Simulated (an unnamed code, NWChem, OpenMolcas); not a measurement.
A small benchmark: dipole moment

8 molecules of light elements (H to F); the dipole moment in D, computed less measured. Shapes, held fixed at every level: PBE0-D4/def2-TZVP. No vibrational averaging. Dipoles are compared by magnitude; molecules under 1 D, whose direction can flip, are left out. Programs: unnamed code, NWChem 7.3.0, OpenMolcas 26.06. A level may come from different programs for different species; with the same settings they agree closely. Measured values: NIST CCCBDB.

Levels: A = HF/def2-SVP; B = B3LYP/6-31G* (Cartesian functions); C = B3LYP-D4/def2-TZVPP; D = wB97M-V/def2-TZVPP.

```csv
molecule,measured,A,B,C,D
CHFO (formyl fluoride),2.02,+0.44,-0.05,+0.07,+0.09
CH2F2 (difluoromethane),1.97,+0.30,-0.28,-0.10,-0.11
C2F3N (cyanotrifluoromethane),1.33,-0.16,+0.15,+0.07,+0.07
CH4O (SMILES CO),1.70,+0.18,-0.03,-0.06,-0.06
"C2H3F3 (1,1,1-trifluoroethane)",2.32,+0.26,-0.31,-0.03,-0.04
C2H5N (SMILES C=NC),1.53,+0.21,-0.12,-0.06,-0.02
C3H6O (acetone),2.88,+0.40,-0.09,+0.11,+0.11
C4H5N (pyrrole),1.84,+0.18,+0.10,+0.07,+0.11
```

**Question.** Sum up the errors.

**Answer.** 
```tsv
level	kind	mean error	mean absolute error	worst case
HF/def2-SVP	Hartree–Fock	+0.226	0.266	CHFO
B3LYP/6-31G* (Cartesian functions)	global hybrid	-0.079	0.141	C2H3F3
B3LYP-D4/def2-TZVPP	global hybrid	+0.009	0.071	C3H6O
wB97M-V/def2-TZVPP	range-separated hybrid	+0.019	0.076	CH2F2
```

On this set B3LYP-D4/def2-TZVPP has the smallest mean absolute error and HF/def2-SVP the largest. HF/def2-SVP is too high in 7 of 8; B3LYP/6-31G* (Cartesian functions) is too low in 6 of 8. The tabulated values of C2F3N, C4H5N are in doubt (older tables, estimates, or at odds with other calculations) and kept here. Over the 6 molecules whose values aren't doubted the mean absolute errors are A 0.298; B 0.147; C 0.072; D 0.072. The smallest two are near a tie. The set is small.

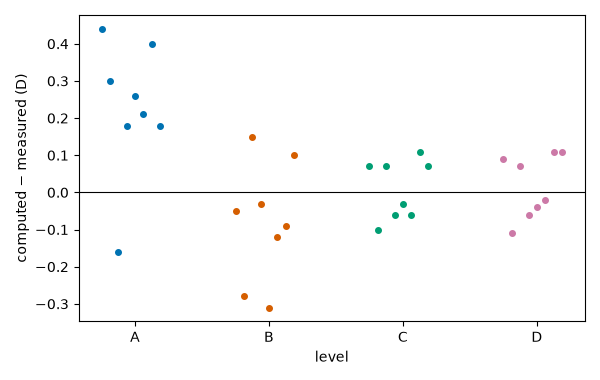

Errors of each level, one point a molecule.

Cost: B3LYP-D4/def2-TZVPP single point in the unnamed code (8 runs), 0.55 to 4.8 s each on 2 to 4 threads; PBE0-D4/def2-TZVP vibrational analysis in the unnamed code (8 runs), 5.5 s to 2.3 min each on 2 to 4 threads. The times give a sense of scale, and aren't a controlled comparison. Some hosts were shared, so the times are rough. The unnamed code was a development build.
